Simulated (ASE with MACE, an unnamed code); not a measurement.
# Ti in place of W at several sites of Σ17 (530)[001] symmetric tilt boundary in Ta with 14 % W, 2 of 10 solute atoms at the boundaries (72 atoms): runs compared

At which site of Σ17 (530)[001] symmetric tilt boundary in Ta with 14 % W, 2 of 10 solute atoms at the boundaries (72 atoms) does Ti in place of W cost least, and what about the site decides it?

Computed with the unnamed code: Kohn-Sham DFT, PBE, PAW (set soft_2), plane waves.

## Step 1: The cell as built

The cell holds 72 atoms: 62 Ta and 10 W. Its edges and angles: a = 6.603 Å, b = 9.766 Å, c = 21.009 Å, α = 90.0°, β = 90.0°, γ = 99.7°. It derives from Ta and W. Two grains of Ta, mirror images, two boundaries a cell, the joint chosen and relaxed with the MACE-MP-0b2 potential; the cell scaled by Vegard's rule for 10 W among 72 atoms, 2 of them put at random on the 24 sites nearest the other grain and the rest on the 24 sites farthest from it; atoms relaxed with that potential at fixed cell. Lattice constants are starting values near those of PBE. Regions: lower grain, 36 atoms (32 Ta and 4 W); upper grain, 36 atoms (30 Ta and 6 W).

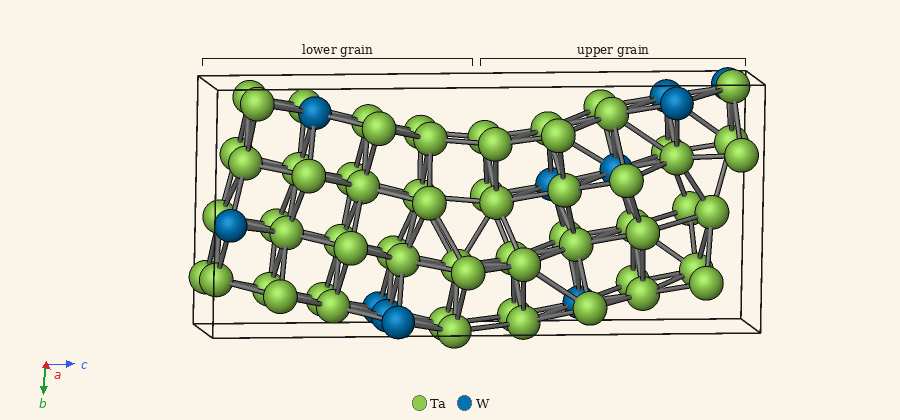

The cell as built. Some periodic images of atoms are drawn too.

Limits known from the start: No spin–orbit coupling is included, so levels derived from the heavy atoms are approximate.

## Step 2: The reference run

The reference is a single point at the end of the relaxation.

Every defect cell starts from the geometry of this run and is relaxed in the fixed cell.

Its input, with most atom lines left out:

```yaml
crystal:
  lattice:
    - [6.60282, 0.0, 0.0]
    - [-1.6507, 9.62518, 0.0]
    - [0.0, 0.0, 21.00894]
  atoms:
    - { symbol: Ta, position: [0.14911, 0.79169, 0.00408] }
    - { symbol: Ta, position: [0.35684, 0.54964, 0.01437] }
    - { symbol: Ta, position: [0.09138, 0.31465, 0.05356] }
    - { symbol: Ta, position: [0.29005, 0.07673, 0.06941] }
    - { symbol: Ta, position: [0.45084, 0.84025, 0.1078] }
    - { symbol: Ta, position: [0.1391, 0.60055, 0.12859] }
    - { symbol: Ta, position: [0.34261, 0.36366, 0.15979] }
    [... atom lines 8 to 72 left out ...]
kpoints:
  mp_grid: { grid: [2, 2, 1] }
hamiltonian:
  xc: pbe
scf:
  occupations: { method: fermi_dirac, width: 0.1 }
output:
  forces: true
  stress: true
  populations: true
  dos:
    method: { smearing: { sigma: 0.08 } }
    de: 0.1
    projected:
      site_lists:
        Ta: [Ta]
        W: [W]
        lower_grain: [0, 1, 2, 3, 4, 5, 6, 7, 8, 9, 10, 11, 12, 13, 14, 15, 16, 17, 36, 37, 38, 39, 40, 41, 42, 43, 44, 45, 46, 47, 48, 49, 50, 51, 52, 53]
        upper_grain: [18, 19, 20, 21, 22, 23, 24, 25, 26, 27, 28, 29, 30, 31, 32, 33, 34, 35, 54, 55, 56, 57, 58, 59, 60, 61, 62, 63, 64, 65, 66, 67, 68, 69, 70, 71]
  eigenvalues: true
  write_density: true
  write_potential: true
  volumetric_format: npy
```

```
free energy per atom   : -9994.9882 eV/atom
r.m.s. force component : 0.00805 eV/Å
pressure               : -3.002 GPa
```

119 levels are partly filled, by over 2 % (on the run's k-points), as in a metal.

## Step 3: The runs

Each row is one run, on 1 × NVIDIA H100 80GB HBM3 with 6 threads of AMD EPYC 7R13 (Zen 3), shared host. The free energy is the program's total, comparable only between runs with the same functional, potentials and atoms.

| run | atoms | outcome | ionic steps, all passes | free energy (eV) | time | host memory (GiB) | planned on the GPU (GiB) |
| --- | --- | --- | --- | --- | --- | --- | --- |
| Single point at the start | 72 | converged | - | -719637.364 | 4 s | 1.4 | 18 |
| Relaxation | 72 | converged | 7 | -719639.153 | 18 s | 1.4 | 18 |
| Single point at the relaxed geometry | 72 | converged | - | -719639.153 | 7 s | 2.5 | 20 |
| Ti on a site of W, site W56 | 72 | converged | 4 | -711754.342 | 12 s | 1.6 | 20 |
| Ti on a site of W, site W27 | 72 | converged | 4 | -711753.836 | 12 s | 1.6 | 20 |
| Ti on a site of W, site W13 | 72 | converged | 13 | -711754.073 | 36 s | 1.6 | 20 |
| Ti on a site of W, site W24 | 72 | converged | 5 | -711754.039 | 14 s | 1.6 | 20 |
| Ti on a site of W, site W44 | 72 | converged | 4 | -711753.873 | 11 s | 1.6 | 20 |
| Ti on a site of W, site W38 | 72 | converged | 5 | -711754.227 | 14 s | 1.6 | 20 |
| Ti on a site of W, site W29 | 72 | converged | 4 | -711753.880 | 12 s | 1.6 | 20 |
| Ti on a site of W, site W67 | 72 | converged | 4 | -711753.892 | 11 s | 1.6 | 20 |

Local excerpt of 12 atoms (numbers count through the whole input) about site W56, the cheapest one, after relaxation; x, y, z are measured from there.

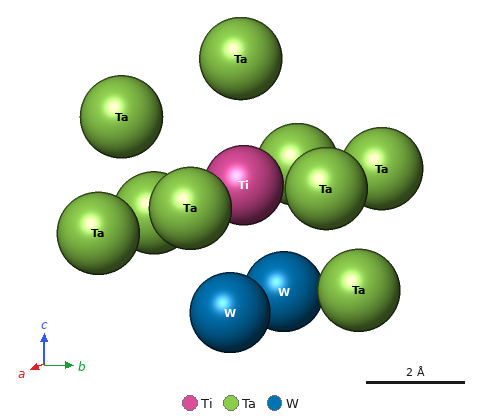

The atoms of the table, within 3.3 Å (arrows a, b, c point along x, y, z); some may hide others.

| atom | x | y | z | distance (Å) | bonds |
| --- | --- | --- | --- | --- | --- |
| Ti56 | -0.05 | 0.01 | 0.10 | 0.11 | 15 |
| Ta57 | -1.19 | -2.36 | -0.75 | 2.74 | 13 |
| W60 | -1.46 | 0.38 | -2.29 | 2.75 | 14 |
| Ta19 | 1.46 | 2.35 | 0.35 | 2.79 | 12 |
| Ta1 | 0.75 | -2.37 | 1.52 | 2.92 | 12 |
| W24 | 1.85 | 0.39 | -2.27 | 2.95 | 14 |
| Ta55 | -1.80 | 2.40 | 0.32 | 3.02 | 12 |
| Ta4 | 1.24 | 0.41 | 2.93 | 3.21 | 14 |
| Ta59 | 0.18 | 2.61 | -1.93 | 3.25 | 13 |
| Ta20 | 3.27 | 0.03 | 0.08 | 3.27 | 14 |
| Ta21 | 2.12 | -2.40 | -0.72 | 3.28 | 13 |
| Ta20 | -3.33 | 0.03 | 0.08 | 3.33 | 14 |

The column of bonds counts only the pairs Ta-Ta within 3.72 Å, Ta-W within 3.72 Å, Ta-Ti within 3.72 Å, W-W within 3.72 Å, W-Ti within 3.72 Å; other neighbours, such as metal atoms beside each other in a compound, aren't counted, and periodic images can show an atom twice.

## Step 4: The sites compared

All these cells hold the same atoms, so their energies can be compared with no chemical potential.

| site | neighbours | mean distance (Å) | atoms within 6 Å | region | distance to the other part (Å; 6 means 6 or more) | energy over the best site (eV) | before relaxation (eV) | gain on relaxing (eV) |
| --- | --- | --- | --- | --- | --- | --- | --- | --- |
| W56 | Ta4W2 | 2.84 | 52 | upper grain | 2.9 | 0.00 | 0.00 | 0.06 |
| W38 | Ta8 | 2.90 | 55 | lower grain | 2.9 | 0.11 | 0.17 | 0.12 |
| W13 | Ta8 | 2.85 | 55 | lower grain | 4.8 | 0.27 | 0.41 | 0.21 |
| W24 | Ta7W | 2.83 | 55 | upper grain | 4.8 | 0.30 | 0.35 | 0.11 |
| W67 | Ta7W | 2.86 | 56 | upper grain | 5.1 | 0.45 | 0.47 | 0.08 |
| W29 | Ta8 | 2.86 | 57 | upper grain | 5.3 | 0.46 | 0.48 | 0.08 |
| W44 | Ta8 | 2.86 | 56 | lower grain | 5.3 | 0.47 | 0.50 | 0.10 |
| W27 | Ta7W | 2.82 | 56 | upper grain | 6.0 | 0.51 | 0.52 | 0.07 |

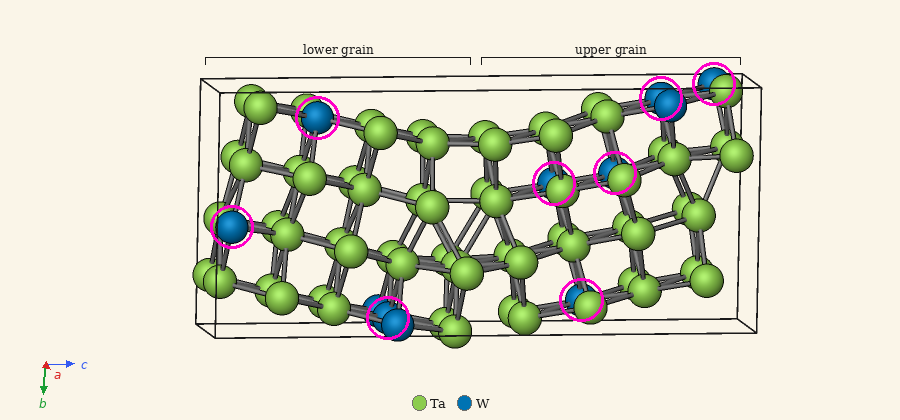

The relaxed cell with the tried sites ringed. Some periodic images of atoms are drawn too.

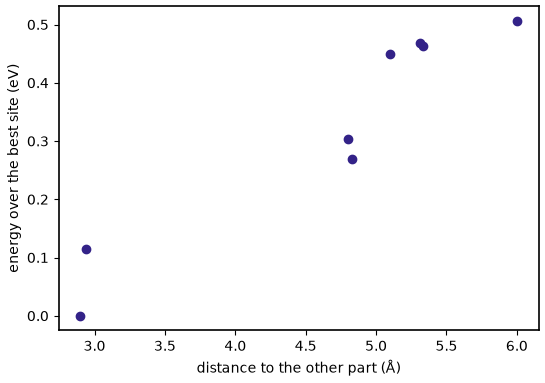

Site energy against the site's surroundings.

## Step 5: Outcome

The cheapest site is W56 (6 neighbours, Ta4W2, in the upper grain); the dearest, W27 (8 neighbours, Ta7W, in the upper grain), costs 0.51 eV more. Over 8 sites the energy rises with the distance to the other part (correlation +0.95). Sites with the same first shell differ by up to 0.35 eV, from their geometry, farther neighbours or both. Relaxation gains 0.061 to 0.21 eV and leaves the best site the same.

**Limits.** Defects are neutral and interact with their images. Only 8 of the 10 W sites were tried; unless symmetry makes the others alike to these, a cheaper one may exist. The stress is far from hydrostatic: its diagonal is -5.4, -2.1, -1.6 GPa, compression counted positive. The host structure and its lattice constant were typed by rule, without a check against the phase diagram. The pressure of -3.0 GPa says that the cell would shrink at this level of theory.

The DFT runs together took 2.5 min of wall time.

[Logs are printed without paths, hosts, clocks, repeated set-up lines and the standing remarks that a program may print on its own settings, such as how far it seeks lower states.]

[Hosts, paths, dates, database ids (printed as entryN), source tags and the programs' standing remarks are cut or masked in the printed files.]
